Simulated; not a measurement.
# Calculations on AlH5SO

## 1. Relaxation

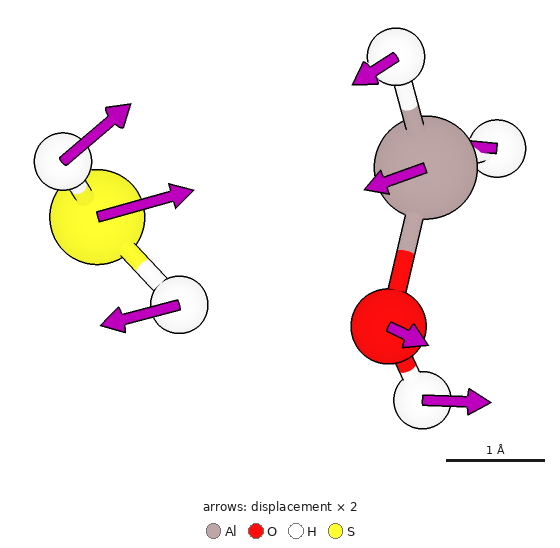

A relaxation of AlH₅SO. The starting structure is drawn; purple arrows show the displacements, 2 times their true length. The two geometries are superimposed by the best rigid fit.

The picture is a ball-and-stick view, seen face on.

The run was meant to prepare an end point of a later path (reaction) calculation, from a guessed geometry; whether the relaxed structure still is that end point isn't judged here.

The calculation used RKS BHLYP-D4/def2-TZVP. Set-up: no spin polarisation; force threshold 0.03 eV/Å; at most 50 steps.

### What did the optimiser do to the structure, and how much energy did it gain?

Over 8 geometry steps the energy falls by 27.6 kJ/mol. The largest force component goes from 1.1 to 0.015 eV/Å. The atom that moves furthest after the best rigid fit is the S atom (0.52 Å). Largest moves by element: S 0.52 Å, H 0.49 Å, Al 0.34 Å, O 0.23 Å. Near-neighbour distances that change, for instance: Al–S 3.453 → 2.628 Å, H–S 1.373 → 1.333 Å, Al–O 1.745 → 1.708 Å, Al–H 1.561 → 1.573 Å. New bonds form, among them: Al–S (3.45 → 2.63 Å). Bond angles that change, for instance: H–Al–H 125.4° → 121.6°, Al–O–H 121.2° → 123.7°. Cost: 14 s on 4 threads of Arm Neoverse V1, on a shared host, peak memory 0.28 GiB.

Limits of the set-up: the start holds two separate molecules, 2.2 Å apart at their closest, whose relative position is a soft coordinate.

## 2. Relaxation

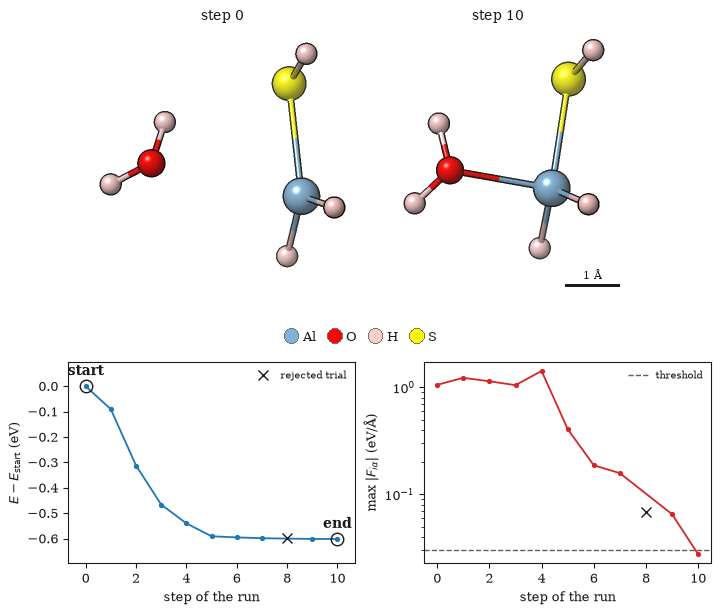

First and last geometry of a relaxation of AlH5SO, with the history of the run. A ball-and-stick model, seen face on.

The run was meant to prepare an end point of a later path (reaction) calculation, from a guessed geometry; whether the relaxed structure still is that end point isn't judged here.

Level of theory: RKS BHLYP-D4/def2-TZVP. Set-up: no spin polarisation; force threshold 0.03 eV/Å; at most 50 steps.

**Read the history and describe the run.**

It converged. The energy falls by 0.602 eV in 9 accepted moves (10 points after the start). Largest force component: 1.1 eV/Å at the start, 0.028 eV/Å at the end. The line search rejected the trial step at point 8 of the run, counted from 0. The largest move after the best rigid fit is that of an H atom, 0.65 Å. By element the largest moves are H 0.65 Å, Al 0.50 Å, O 0.48 Å, S 0.12 Å. Among the contacts that change: Al–O 2.967 → 1.994 Å, H–O 0.977 → 0.960 Å, Al–H 1.561 → 1.577 Å, Al–S 2.244 → 2.238 Å. New bonds form, among them: Al–O (2.97 → 1.99 Å). Bond angles that change, for instance: H–Al–H 125.7° → 122.1°, H–O–H 107.1° → 109.3°. The run took 17 s on 4 threads of Arm Neoverse V1 (shared host), peak memory 0.28 GiB.

```json
{"step": "0", "E − E(0), eV": "0.0000", "largest force component, eV/Å": "1.0580", "note": ""}
{"step": "1", "E − E(0), eV": "-0.0908", "largest force component, eV/Å": "1.2311", "note": ""}
{"step": "2", "E − E(0), eV": "-0.3123", "largest force component, eV/Å": "1.1417", "note": ""}
{"step": "3", "E − E(0), eV": "-0.4661", "largest force component, eV/Å": "1.0509", "note": ""}
{"step": "4", "E − E(0), eV": "-0.5400", "largest force component, eV/Å": "1.4277", "note": ""}
{"step": "5", "E − E(0), eV": "-0.5909", "largest force component, eV/Å": "0.4077", "note": ""}
{"step": "6", "E − E(0), eV": "-0.5953", "largest force component, eV/Å": "0.1872", "note": ""}
{"step": "7", "E − E(0), eV": "-0.5985", "largest force component, eV/Å": "0.1578", "note": ""}
{"step": "8", "E − E(0), eV": "-0.5969", "largest force component, eV/Å": "0.0684", "note": "rejected"}
{"step": "9", "E − E(0), eV": "-0.6013", "largest force component, eV/Å": "0.0652", "note": ""}
{"step": "10", "E − E(0), eV": "-0.6016", "largest force component, eV/Å": "0.0275", "note": ""}
```

Limits of the set-up: the start holds two separate molecules, 2.6 Å apart at their closest, whose relative position is a soft coordinate.

## 3. Path

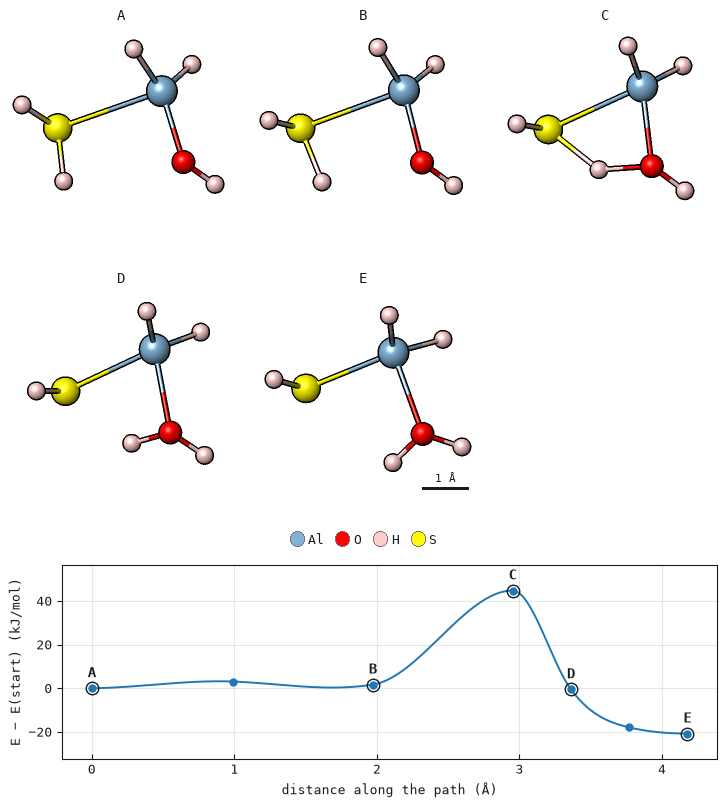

A nudged-elastic-band calculation for AlH$_{5}$SO. Images are numbered from 0 (start) to 6 (end). Frames A to E are images 0, 2, 3, 4, 6. Style: ball-and-stick. Shown face on.

Theory: RKS BHLYP-D4/def2-TZVP. Settings: 5 movable images; climbing image; force threshold 0.05 eV/Å; iteration limit 60; starting path through a guess of the saddle point.

Describe the mechanism and the energy profile.

Answer. The energy climbs by 44.8 kJ/mol to image 3 and then falls by 65.6 kJ/mol, so the end point sits at −20.8 kJ/mol. The path has more than one stage, and so few images may leave a stage unresolved. Breaking: H–S (1.33 → 2.75 Å). Forming: H–O (2.81 → 0.96 Å). The band converged in 21 iterations. The largest component of the band force went from 10 to 0.042 eV/Å. The climbing image converged on the top of the path. Its vibrational analysis gives one imaginary mode (1200i cm⁻¹), as a transition state must have.

Cost: 2.4 min on 4 threads of Arm Neoverse V1, on a shared host, peak memory 0.29 GiB.
